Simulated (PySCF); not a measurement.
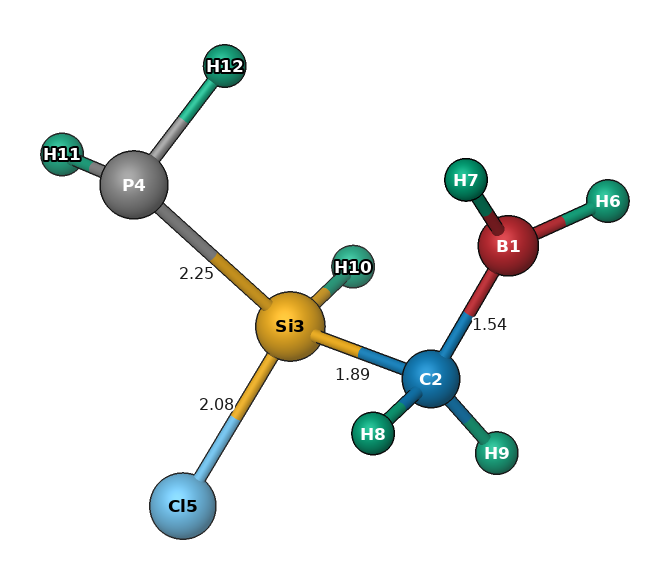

The numbers beside the sticks are distances in Å. Sticks don't show bond order. Computed geometry: PBE0-D3(BJ)/def2-SVP optimisation. No frequency run is at hand to confirm it as a minimum.

**Assign a bond order to each marked bond.**

B1–C2 single; C2–Si3 single; Si3–P4 single; Si3–Cl5 single.

**Write the SMILES.**

BC[Si@H](P)Cl

Cost: the PBE0-D3(BJ)/def2-SVP geometry optimisation behind this (12 atoms in its input) took 58 s of wall time on one thread of Arm Neoverse V1, with a peak memory of 0.52 GiB. The host was shared with other jobs, which can slow a run.
